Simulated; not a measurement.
| atom | x (Å) | y (Å) | z (Å) |
| --- | --- | --- | --- |
| C | 1.0951 | 1.3606 | 1.1953 |
| Ga | 1.3671 | -0.5778 | 0.8004 |
| Ge | -0.7803 | 1.0064 | 0.6978 |
| O | -0.3992 | -0.7405 | 0.3719 |
| H | -1.2783 | 1.6981 | -0.5844 |
| H | -1.8123 | 1.1303 | 1.8336 |
| H | 1.6353 | 2.0630 | 0.5400 |
| H | 1.2594 | 1.6637 | 2.2421 |
| H | 2.3823 | -1.7464 | 0.7504 |

Geometry: r2SCAN-D4/def2-SVP.

All numbers below come from isolated molecule in a Gaussian basis; Kohn-Sham density functional theory, functional PBE0.

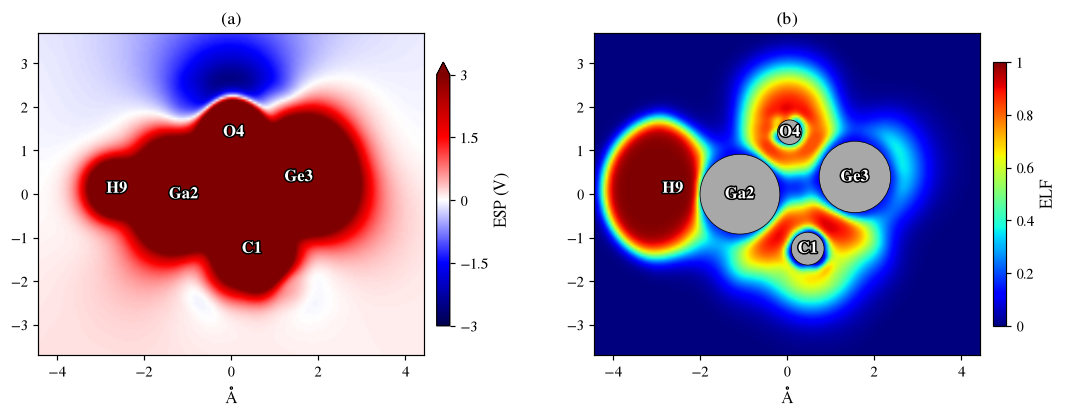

CH₅GaGeO. (a) molecular electrostatic potential; (b) electron localisation function on the plane of atoms O4, Ga2 and H9. Grey discs cover the atomic cores in the ELF map.

Describe what can be read from this map.

Answer. Atoms in the plane: C, Ga, Ge, O and H. Ge–O (1.82 Å): the ELF peaks at about 0.80 in the valence shell of O, 0.6 Å from its nucleus, and is about 0.35 at the midpoint. Ga–O (1.82 Å): the ELF peaks at about 0.85 in the valence shell of O, 0.6 Å from its nucleus, and is about 0.25 at the midpoint. C–Ge (1.97 Å): the ELF peaks at about 0.90 in the valence shell of C, 0.7 Å from its nucleus, and is about 0.70 at the midpoint. C–Ga (2.00 Å): the ELF peaks at about 0.90 in the valence shell of C, 0.7 Å from its nucleus, and is about 0.55 at the midpoint. Ga–H (1.55 Å): the ELF climbs to about 1 towards the hydrogen. The ELF also peaks beside O4, away from the bonds: lone-pair regions. Outside the dense part of the molecule the potential is most negative (−2.5 V) near O4.

The run behind this (9 atoms in its input) took 9.3 s of wall time on 2 threads of Arm Neoverse V2. The command was `dft run input.yaml --threads 2 --pin off --max-ram 4350MiB --events-out events.jsonl --progress --plain --runs-dir runs`. The host was shared, and the program was a development build.
